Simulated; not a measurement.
## CH₈AlNS: molecular dynamics (part 1 of 4)

- system: CH₈AlNS
- method: RKS BLYP/def2-SVP

It belongs to a series of runs on one base structure; here: dynamics from the highest image of the converged band. Figures and captions count atoms from 1; the log counts them from 0 in places.

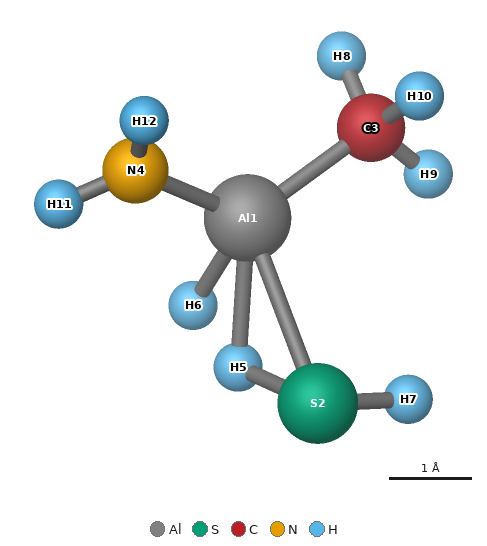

**Figure 1.** The starting structure (ball-and-stick view, seen at a tilt; atoms are numbered from 1 in the order of the input). Sticks mark near contacts. Bond lengths as drawn: Al–C 1.97 Å, Al–H 1.73 to 1.90 Å, Al–N 1.80 Å, Al–S 2.52 Å, C–H 1.11 Å, H–N 1.02 Å and H–S 1.37 to 1.64 Å.

**The input**
```yaml
crystal:
  periodic: [false, false, false]
  atoms:
    - { symbol: Al, position_ang: [-0.18795, 0.283047, 0.003665] }
    - { symbol: S, position_ang: [2.089284, 0.561444, 1.055704] }
    - { symbol: C, position_ang: [-0.451692, -1.605042, -0.484205] }
    - { symbol: "N", position_ang: [-0.680864, 1.695889, -0.992336] }
    - { symbol: H, position_ang: [0.581395, 0.718006, 1.688138] }
    - { symbol: H, position_ang: [-0.555133, 0.672447, 1.650646] }
    - { symbol: H, position_ang: [2.167268, -0.73402, 1.480805] }
    - { symbol: H, position_ang: [-1.524056, -1.81704, -0.679342] }
    - { symbol: H, position_ang: [-0.110572, -2.300523, 0.310953] }
    - { symbol: H, position_ang: [0.110628, -1.861588, -1.408391] }
    - { symbol: H, position_ang: [-0.905395, 2.623311, -0.622023] }
    - { symbol: H, position_ang: [-0.533111, 1.764169, -2.003815] }
basis:
  gaussian: { orbitals: def2-SVP }
hamiltonian:
  xc: blyp
md:
  timestep: 0.5
  n_steps: 200
  ensemble: nve
  temperature: 300.0
  initial_velocities: maxwell_boltzmann
  seed: 5811
```

Command:
```bash
dft run input.yaml --threads 2 --pin off --max-ram 3072MiB --backend cpu --events-out ev --progress --plain --runs-dir out
```

**What the program printed**
```
Engine: dft, aarch64-unknown-linux-gnu
Functional definition: BLYP
  parameter beta = 0.0042
  parameter a = 0.04918
  parameter b = 0.132
  parameter c = 0.2533
  parameter d = 0.349
  exchange = b88_x(beta = beta)
  correlation = lyp_c(a = a, b = b, c = c, d = d)
1192 factors; their error is unknown
mean field evaluation 1: about -20063.8376 eV, gradient 8.8e1 eV
mean field evaluation 2: about -19979.5286 eV, gradient 1.6e2 eV
mean field evaluation 4: about -20080.5268 eV, gradient 1.6e1 eV
mean field evaluation 8: about -20081.2859 eV, gradient 1.5e-1 eV
mean field evaluation 16: about -20081.2267 eV, gradient 1.5e-3 eV
mean field -20081.22669176 eV, -737.9714693778 hartree, gradient 2.4e-5 eV, S^2 0.000000; 0 other end points of the search recorded, 0 dependent functions left out
the calculation of the forces begins
reference -20081.22705042 eV, -737.9714825585 hartree; 25, 25 occupied and 79, 79 virtual orbitals, 1192 factors
md step     0: t =     0.00 fs  T =   300.0 K  F+E_penalty+E_count = -20081.22669176 eV  E_kin = 0.387780 eV  conserved = -20080.83891176 eV  (30 SCF iters)
these checks for a lower state are left out or cut short: starts, cluster_reference, orbital_swaps, neighbouring_geometries, increment
1192 factors; their error is unknown
mean field -20081.21714525 eV, -737.9711185500 hartree, gradient 8.8e-6 eV, S^2 0.000000; 0 other end points of the search recorded, 0 dependent functions left out
the calculation of the forces begins
reference -20081.21750403 eV, -737.9711317350 hartree; 25, 25 occupied and 79, 79 virtual orbitals, 1192 factors
md step     1: t =     0.50 fs  T =   292.7 K  F+E_penalty+E_count = -20081.21714525 eV  E_kin = 0.378352 eV  conserved = -20080.83879304 eV  (30 SCF iters)
[... from here on the SCF iterations and repeated set-up lines of each step are left out, up to the last step ...]
md step     2: t =     1.00 fs  T =   272.8 K  F+E_penalty+E_count = -20081.19098394 eV  E_kin = 0.352657 eV  conserved = -20080.83832662 eV  (31 SCF iters)
md step     3: t =     1.50 fs  T =   246.1 K  F+E_penalty+E_count = -20081.15569251 eV  E_kin = 0.318048 eV  conserved = -20080.83764493 eV  (30 SCF iters)
md step     4: t =     2.00 fs  T =   220.5 K  F+E_penalty+E_count = -20081.12196531 eV  E_kin = 0.284961 eV  conserved = -20080.83700394 eV  (31 SCF iters)
md step     5: t =     2.50 fs  T =   203.5 K  F+E_penalty+E_count = -20081.09975224 eV  E_kin = 0.263077 eV  conserved = -20080.83667544 eV  (31 SCF iters)
md step     6: t =     3.00 fs  T =   199.1 K  F+E_penalty+E_count = -20081.09415095 eV  E_kin = 0.257356 eV  conserved = -20080.83679477 eV  (30 SCF iters)
md step     7: t =     3.50 fs  T =   205.9 K  F+E_penalty+E_count = -20081.10337336 eV  E_kin = 0.266094 eV  conserved = -20080.83727980 eV  (31 SCF iters)
md step     8: t =     4.00 fs  T =   218.2 K  F+E_penalty+E_count = -20081.11996232 eV  E_kin = 0.282073 eV  conserved = -20080.83788939 eV  (32 SCF iters)
md step     9: t =     4.50 fs  T =   229.0 K  F+E_penalty+E_count = -20081.13441847 eV  E_kin = 0.296050 eV  conserved = -20080.83836819 eV  (31 SCF iters)
md step    10: t =     5.00 fs  T =   232.5 K  F+E_penalty+E_count = -20081.13911980 eV  E_kin = 0.300556 eV  conserved = -20080.83856372 eV  (32 SCF iters)
md step    11: t =     5.50 fs  T =   226.1 K  F+E_penalty+E_count = -20081.13075896 eV  E_kin = 0.292302 eV  conserved = -20080.83845666 eV  (31 SCF iters)
md step    12: t =     6.00 fs  T =   210.9 K  F+E_penalty+E_count = -20081.11076834 eV  E_kin = 0.272645 eV  conserved = -20080.83812352 eV  (32 SCF iters)
md step    13: t =     6.50 fs  T =   190.7 K  F+E_penalty+E_count = -20081.08420896 eV  E_kin = 0.246524 eV  conserved = -20080.83768532 eV  (31 SCF iters)
md step    14: t =     7.00 fs  T =   170.7 K  F+E_penalty+E_count = -20081.05789502 eV  E_kin = 0.220628 eV  conserved = -20080.83726715 eV  (32 SCF iters)
md step    15: t =     7.50 fs  T =   155.8 K  F+E_penalty+E_count = -20081.03839688 eV  E_kin = 0.201422 eV  conserved = -20080.83697478 eV  (30 SCF iters)
md step    16: t =     8.00 fs  T =   149.7 K  F+E_penalty+E_count = -20081.03034789 eV  E_kin = 0.193473 eV  conserved = -20080.83687506 eV  (31 SCF iters)
md step    17: t =     8.50 fs  T =   153.5 K  F+E_penalty+E_count = -20081.03536631 eV  E_kin = 0.198382 eV  conserved = -20080.83698410 eV  (32 SCF iters)
md step    18: t =     9.00 fs  T =   166.0 K  F+E_penalty+E_count = -20081.05179156 eV  E_kin = 0.214527 eV  conserved = -20080.83726497 eV  (32 SCF iters)
md step    19: t =     9.50 fs  T =   183.8 K  F+E_penalty+E_count = -20081.07526808 eV  E_kin = 0.237629 eV  conserved = -20080.83763936 eV  (31 SCF iters)
md step    20: t =    10.00 fs  T =   202.7 K  F+E_penalty+E_count = -20081.09998847 eV  E_kin = 0.261978 eV  conserved = -20080.83801021 eV  (31 SCF iters)
md step    21: t =    10.50 fs  T =   218.1 K  F+E_penalty+E_count = -20081.12024202 eV  E_kin = 0.281957 eV  conserved = -20080.83828499 eV  (30 SCF iters)
md step    22: t =    11.00 fs  T =   227.1 K  F+E_penalty+E_count = -20081.13189355 eV  E_kin = 0.293501 eV  conserved = -20080.83839252 eV  (30 SCF iters)
md step    23: t =    11.50 fs  T =   228.4 K  F+E_penalty+E_count = -20081.13350626 eV  E_kin = 0.295211 eV  conserved = -20080.83829551 eV  (30 SCF iters)
md step    24: t =    12.00 fs  T =   223.5 K  F+E_penalty+E_count = -20081.12688707 eV  E_kin = 0.288880 eV  conserved = -20080.83800722 eV  (31 SCF iters)
md step    25: t =    12.50 fs  T =   216.0 K  F+E_penalty+E_count = -20081.11679296 eV  E_kin = 0.279181 eV  conserved = -20080.83761154 eV  (30 SCF iters)
md step    26: t =    13.00 fs  T =   210.6 K  F+E_penalty+E_count = -20081.10953696 eV  E_kin = 0.272276 eV  conserved = -20080.83726140 eV  (31 SCF iters)
md step    27: t =    13.50 fs  T =   211.6 K  F+E_penalty+E_count = -20081.11060627 eV  E_kin = 0.273487 eV  conserved = -20080.83711958 eV  (31 SCF iters)
md step    28: t =    14.00 fs  T =   220.4 K  F+E_penalty+E_count = -20081.12221030 eV  E_kin = 0.284950 eV  conserved = -20080.83726051 eV  (31 SCF iters)
md step    29: t =    14.50 fs  T =   235.6 K  F+E_penalty+E_count = -20081.14219018 eV  E_kin = 0.304578 eV  conserved = -20080.83761205 eV  (31 SCF iters)
md step    30: t =    15.00 fs  T =   253.1 K  F+E_penalty+E_count = -20081.16510392 eV  E_kin = 0.327104 eV  conserved = -20080.83800017 eV  (32 SCF iters)
md step    31: t =    15.50 fs  T =   268.1 K  F+E_penalty+E_count = -20081.18483163 eV  E_kin = 0.346571 eV  conserved = -20080.83826088 eV  (32 SCF iters)
md step    32: t =    16.00 fs  T =   277.6 K  F+E_penalty+E_count = -20081.19709532 eV  E_kin = 0.358775 eV  conserved = -20080.83831987 eV  (31 SCF iters)
md step    33: t =    16.50 fs  T =   280.4 K  F+E_penalty+E_count = -20081.20068217 eV  E_kin = 0.362485 eV  conserved = -20080.83819741 eV  (32 SCF iters)
md step    34: t =    17.00 fs  T =   277.9 K  F+E_penalty+E_count = -20081.19723187 eV  E_kin = 0.359266 eV  conserved = -20080.83796547 eV  (31 SCF iters)
md step    35: t =    17.50 fs  T =   272.7 K  F+E_penalty+E_count = -20081.19018288 eV  E_kin = 0.352479 eV  conserved = -20080.83770360 eV  (32 SCF iters)
md step    36: t =    18.00 fs  T =   267.7 K  F+E_penalty+E_count = -20081.18354061 eV  E_kin = 0.346066 eV  conserved = -20080.83747494 eV  (31 SCF iters)
md step    37: t =    18.50 fs  T =   265.8 K  F+E_penalty+E_count = -20081.18085972 eV  E_kin = 0.343540 eV  conserved = -20080.83731997 eV  (32 SCF iters)
md step    38: t =    19.00 fs  T =   268.7 K  F+E_penalty+E_count = -20081.18458060 eV  E_kin = 0.347326 eV  conserved = -20080.83725496 eV  (32 SCF iters)
md step    39: t =    19.50 fs  T =   277.3 K  F+E_penalty+E_count = -20081.19574262 eV  E_kin = 0.358465 eV  conserved = -20080.83727732 eV  (31 SCF iters)
md step    40: t =    20.00 fs  T =   291.4 K  F+E_penalty+E_count = -20081.21400511 eV  E_kin = 0.376631 eV  conserved = -20080.83737442 eV  (32 SCF iters)
md step    41: t =    20.50 fs  T =   309.7 K  F+E_penalty+E_count = -20081.23783320 eV  E_kin = 0.400298 eV  conserved = -20080.83753474 eV  (32 SCF iters)
md step    42: t =    21.00 fs  T =   330.3 K  F+E_penalty+E_count = -20081.26469236 eV  E_kin = 0.426943 eV  conserved = -20080.83774911 eV  (32 SCF iters)
md step    43: t =    21.50 fs  T =   350.6 K  F+E_penalty+E_count = -20081.29124191 eV  E_kin = 0.453247 eV  conserved = -20080.83799535 eV  (32 SCF iters)
md step    44: t =    22.00 fs  T =   367.9 K  F+E_penalty+E_count = -20081.31373881 eV  E_kin = 0.475520 eV  conserved = -20080.83821928 eV  (30 SCF iters)
md step    45: t =    22.50 fs  T =   379.5 K  F+E_penalty+E_count = -20081.32891269 eV  E_kin = 0.490579 eV  conserved = -20080.83833417 eV  (31 SCF iters)
md step    46: t =    23.00 fs  T =   384.5 K  F+E_penalty+E_count = -20081.33527722 eV  E_kin = 0.497019 eV  conserved = -20080.83825834 eV  (30 SCF iters)
md step    47: t =    23.50 fs  T =   384.0 K  F+E_penalty+E_count = -20081.33429816 eV  E_kin = 0.496320 eV  conserved = -20080.83797836 eV  (31 SCF iters)
md step    48: t =    24.00 fs  T =   381.3 K  F+E_penalty+E_count = -20081.33049701 eV  E_kin = 0.492906 eV  conserved = -20080.83759141 eV  (31 SCF iters)
md step    49: t =    24.50 fs  T =   381.1 K  F+E_penalty+E_count = -20081.32991462 eV  E_kin = 0.492639 eV  conserved = -20080.83727608 eV  (30 SCF iters)
md step    50: t =    25.00 fs  T =   387.0 K  F+E_penalty+E_count = -20081.33741028 eV  E_kin = 0.500219 eV  conserved = -20080.83719156 eV  (31 SCF iters)
md step    51: t =    25.50 fs  T =   399.9 K  F+E_penalty+E_count = -20081.35427904 eV  E_kin = 0.516901 eV  conserved = -20080.83737825 eV  (31 SCF iters)
md step    52: t =    26.00 fs  T =   417.7 K  F+E_penalty+E_count = -20081.37763288 eV  E_kin = 0.539893 eV  conserved = -20080.83774023 eV  (30 SCF iters)
md step    53: t =    26.50 fs  T =   436.1 K  F+E_penalty+E_count = -20081.40180973 eV  E_kin = 0.563692 eV  conserved = -20080.83811763 eV  (30 SCF iters)
md step    54: t =    27.00 fs  T =   450.6 K  F+E_penalty+E_count = -20081.42079823 eV  E_kin = 0.582423 eV  conserved = -20080.83837482 eV  (30 SCF iters)
md step    55: t =    27.50 fs  T =   457.9 K  F+E_penalty+E_count = -20081.43036673 eV  E_kin = 0.591920 eV  conserved = -20080.83844624 eV  (30 SCF iters)
md step    56: t =    28.00 fs  T =   457.1 K  F+E_penalty+E_count = -20081.42916544 eV  E_kin = 0.590832 eV  conserved = -20080.83833325 eV  (30 SCF iters)
md step    57: t =    28.50 fs  T =   449.3 K  F+E_penalty+E_count = -20081.41878260 eV  E_kin = 0.580701 eV  conserved = -20080.83808155 eV  (30 SCF iters)
md step    58: t =    29.00 fs  T =   437.3 K  F+E_penalty+E_count = -20081.40306759 eV  E_kin = 0.565307 eV  conserved = -20080.83776057 eV  (31 SCF iters)
md step    59: t =    29.50 fs  T =   425.2 K  F+E_penalty+E_count = -20081.38704085 eV  E_kin = 0.549592 eV  conserved = -20080.83744845 eV  (30 SCF iters)
md step    60: t =    30.00 fs  T =   416.5 K  F+E_penalty+E_count = -20081.37563468 eV  E_kin = 0.538415 eV  conserved = -20080.83722015 eV  (30 SCF iters)
md step    61: t =    30.50 fs  T =   414.2 K  F+E_penalty+E_count = -20081.37247854 eV  E_kin = 0.535345 eV  conserved = -20080.83713337 eV  (30 SCF iters)
md step    62: t =    31.00 fs  T =   419.1 K  F+E_penalty+E_count = -20081.37896542 eV  E_kin = 0.541752 eV  conserved = -20080.83721376 eV  (30 SCF iters)
md step    63: t =    31.50 fs  T =   430.4 K  F+E_penalty+E_count = -20081.39383582 eV  E_kin = 0.556390 eV  conserved = -20080.83744598 eV  (29 SCF iters)
md step    64: t =    32.00 fs  T =   445.3 K  F+E_penalty+E_count = -20081.41343190 eV  E_kin = 0.575659 eV  conserved = -20080.83777305 eV  (29 SCF iters)
md step    65: t =    32.50 fs  T =   459.9 K  F+E_penalty+E_count = -20081.43261493 eV  E_kin = 0.594506 eV  conserved = -20080.83810941 eV  (30 SCF iters)
md step    66: t =    33.00 fs  T =   470.2 K  F+E_penalty+E_count = -20081.44614276 eV  E_kin = 0.607782 eV  conserved = -20080.83836070 eV  (30 SCF iters)
md step    67: t =    33.50 fs  T =   473.3 K  F+E_penalty+E_count = -20081.45018401 eV  E_kin = 0.611739 eV  conserved = -20080.83844453 eV  (29 SCF iters)
md step    68: t =    34.00 fs  T =   468.3 K  F+E_penalty+E_count = -20081.44361860 eV  E_kin = 0.605307 eV  conserved = -20080.83831139 eV  (29 SCF iters)
md step    69: t =    34.50 fs  T =   457.1 K  F+E_penalty+E_count = -20081.42877540 eV  E_kin = 0.590807 eV  conserved = -20080.83796841 eV  (29 SCF iters)
md step    70: t =    35.00 fs  T =   443.9 K  F+E_penalty+E_count = -20081.41123486 eV  E_kin = 0.573733 eV  conserved = -20080.83750185 eV  (29 SCF iters)
md step    71: t =    35.50 fs  T =   434.3 K  F+E_penalty+E_count = -20081.39839269 eV  E_kin = 0.561317 eV  conserved = -20080.83707546 eV  (30 SCF iters)
md step    72: t =    36.00 fs  T =   433.2 K  F+E_penalty+E_count = -20081.39688347 eV  E_kin = 0.560007 eV  conserved = -20080.83687622 eV  (30 SCF iters)
md step    73: t =    36.50 fs  T =   443.1 K  F+E_penalty+E_count = -20081.40972660 eV  E_kin = 0.572709 eV  conserved = -20080.83701774 eV  (29 SCF iters)
md step    74: t =    37.00 fs  T =   462.0 K  F+E_penalty+E_count = -20081.43463765 eV  E_kin = 0.597175 eV  conserved = -20080.83746294 eV  (30 SCF iters)
md step    75: t =    37.50 fs  T =   484.7 K  F+E_penalty+E_count = -20081.46461807 eV  E_kin = 0.626585 eV  conserved = -20080.83803357 eV  (30 SCF iters)
md step    76: t =    38.00 fs  T =   504.5 K  F+E_penalty+E_count = -20081.49067151 eV  E_kin = 0.652168 eV  conserved = -20080.83850361 eV  (30 SCF iters)
md step    77: t =    38.50 fs  T =   515.7 K  F+E_penalty+E_count = -20081.50527606 eV  E_kin = 0.666570 eV  conserved = -20080.83870639 eV  (30 SCF iters)
md step    78: t =    39.00 fs  T =   515.6 K  F+E_penalty+E_count = -20081.50500572 eV  E_kin = 0.666415 eV  conserved = -20080.83859092 eV  (30 SCF iters)
md step    79: t =    39.50 fs  T =   505.3 K  F+E_penalty+E_count = -20081.49138901 eV  E_kin = 0.653167 eV  conserved = -20080.83822169 eV  (30 SCF iters)
md step    80: t =    40.00 fs  T =   489.1 K  F+E_penalty+E_count = -20081.46997511 eV  E_kin = 0.632236 eV  conserved = -20080.83773864 eV  (30 SCF iters)
md step    81: t =    40.50 fs  T =   472.6 K  F+E_penalty+E_count = -20081.44819008 eV  E_kin = 0.610888 eV  conserved = -20080.83730224 eV  (29 SCF iters)
md step    82: t =    41.00 fs  T =   460.9 K  F+E_penalty+E_count = -20081.43283542 eV  E_kin = 0.595796 eV  conserved = -20080.83703923 eV  (30 SCF iters)
md step    83: t =    41.50 fs  T =   457.3 K  F+E_penalty+E_count = -20081.42809051 eV  E_kin = 0.591086 eV  conserved = -20080.83700410 eV  (30 SCF iters)
md step    84: t =    42.00 fs  T =   462.2 K  F+E_penalty+E_count = -20081.43462318 eV  E_kin = 0.597451 eV  conserved = -20080.83717169 eV  (30 SCF iters)
md step    85: t =    42.50 fs  T =   473.8 K  F+E_penalty+E_count = -20081.44992655 eV  E_kin = 0.612463 eV  conserved = -20080.83746330 eV  (30 SCF iters)
md step    86: t =    43.00 fs  T =   488.7 K  F+E_penalty+E_count = -20081.46950476 eV  E_kin = 0.631718 eV  conserved = -20080.83778717 eV  (30 SCF iters)
md step    87: t =    43.50 fs  T =   503.0 K  F+E_penalty+E_count = -20081.48830366 eV  E_kin = 0.650235 eV  conserved = -20080.83806908 eV  (30 SCF iters)
md step    88: t =    44.00 fs  T =   513.4 K  F+E_penalty+E_count = -20081.50190388 eV  E_kin = 0.663641 eV  conserved = -20080.83826246 eV  (30 SCF iters)
md step    89: t =    44.50 fs  T =   517.5 K  F+E_penalty+E_count = -20081.50730001 eV  E_kin = 0.668959 eV  conserved = -20080.83834151 eV  (30 SCF iters)
md step    90: t =    45.00 fs  T =   514.5 K  F+E_penalty+E_count = -20081.50334602 eV  E_kin = 0.665057 eV  conserved = -20080.83828941 eV  (30 SCF iters)
md step    91: t =    45.50 fs  T =   505.1 K  F+E_penalty+E_count = -20081.49100713 eV  E_kin = 0.652907 eV  conserved = -20080.83810044 eV  (30 SCF iters)
md step    92: t =    46.00 fs  T =   491.7 K  F+E_penalty+E_count = -20081.47339204 eV  E_kin = 0.635595 eV  conserved = -20080.83779703 eV  (31 SCF iters)
md step    93: t =    46.50 fs  T =   478.0 K  F+E_penalty+E_count = -20081.45531706 eV  E_kin = 0.617864 eV  conserved = -20080.83745285 eV  (31 SCF iters)
md step    94: t =    47.00 fs  T =   468.0 K  F+E_penalty+E_count = -20081.44210608 eV  E_kin = 0.604915 eV  conserved = -20080.83719127 eV  (30 SCF iters)
md step    95: t =    47.50 fs  T =   464.6 K  F+E_penalty+E_count = -20081.43770120 eV  E_kin = 0.600565 eV  conserved = -20080.83713661 eV  (31 SCF iters)
md step    96: t =    48.00 fs  T =   468.4 K  F+E_penalty+E_count = -20081.44282957 eV  E_kin = 0.605494 eV  conserved = -20080.83733602 eV  (30 SCF iters)
md step    97: t =    48.50 fs  T =   477.1 K  F+E_penalty+E_count = -20081.45435596 eV  E_kin = 0.616643 eV  conserved = -20080.83771309 eV  (31 SCF iters)
md step    98: t =    49.00 fs  T =   486.1 K  F+E_penalty+E_count = -20081.46645815 eV  E_kin = 0.628354 eV  conserved = -20080.83810383 eV  (31 SCF iters)
md step    99: t =    49.50 fs  T =   491.1 K  F+E_penalty+E_count = -20081.47309365 eV  E_kin = 0.634744 eV  conserved = -20080.83835001 eV  (31 SCF iters)
md step   100: t =    50.00 fs  T =   488.9 K  F+E_penalty+E_count = -20081.47039260 eV  E_kin = 0.632014 eV  conserved = -20080.83837871 eV  (31 SCF iters)
md step   101: t =    50.50 fs  T =   479.3 K  F+E_penalty+E_count = -20081.45780542 eV  E_kin = 0.619589 eV  conserved = -20080.83821673 eV  (29 SCF iters)
md step   102: t =    51.00 fs  T =   464.0 K  F+E_penalty+E_count = -20081.43775410 eV  E_kin = 0.599803 eV  conserved = -20080.83795081 eV  (30 SCF iters)
md step   103: t =    51.50 fs  T =   446.1 K  F+E_penalty+E_count = -20081.41434364 eV  E_kin = 0.576669 eV  conserved = -20080.83767486 eV  (30 SCF iters)
md step   104: t =    52.00 fs  T =   429.0 K  F+E_penalty+E_count = -20081.39192080 eV  E_kin = 0.554467 eV  conserved = -20080.83745374 eV  (31 SCF iters)
md step   105: t =    52.50 fs  T =   415.2 K  F+E_penalty+E_count = -20081.37403657 eV  E_kin = 0.536722 eV  conserved = -20080.83731455 eV  (31 SCF iters)
```

Time and hardware: a run of the BLYP/def2-SVP dynamics calculation behind this (12 atoms in its input) needed 6 min of wall time on 2 threads of Arm Neoverse V2. The host was shared, and the program was a development build.
